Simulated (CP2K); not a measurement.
# Oxamide: bond lengths and angles

Oxamide (C₂H₄N₂O₂), its geometry optimised with PBE in CP2K. Hydrogen atoms carry no label.

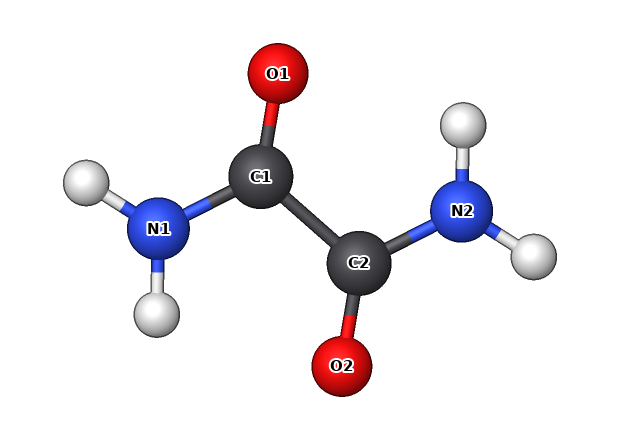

All atoms other than hydrogen lie in one plane, to within 0.01 Å. Among the bonds without hydrogen the shortest is a C–O bond with 1.238 Å, the longest a C–C bond with 1.555 Å.

```
 bond  length (Å)
N1–C1       1.353
C1–O1       1.238
C1–C2       1.555
C2–N2       1.353
C2–O2       1.238
```

```
   angle  degrees
N1–C1–O1    126.3
N1–C1–C2    111.4
O1–C1–C2    122.4
C1–C2–N2    111.4
C1–C2–O2    122.4
N2–C2–O2    126.3
```

Run time: 4.8 min on 2 threads of Arm Neoverse V2, shared host (CP2K, relaxation, PBE, C2H4N2O2, 10 atoms, basis TZV2P-MOLOPT).
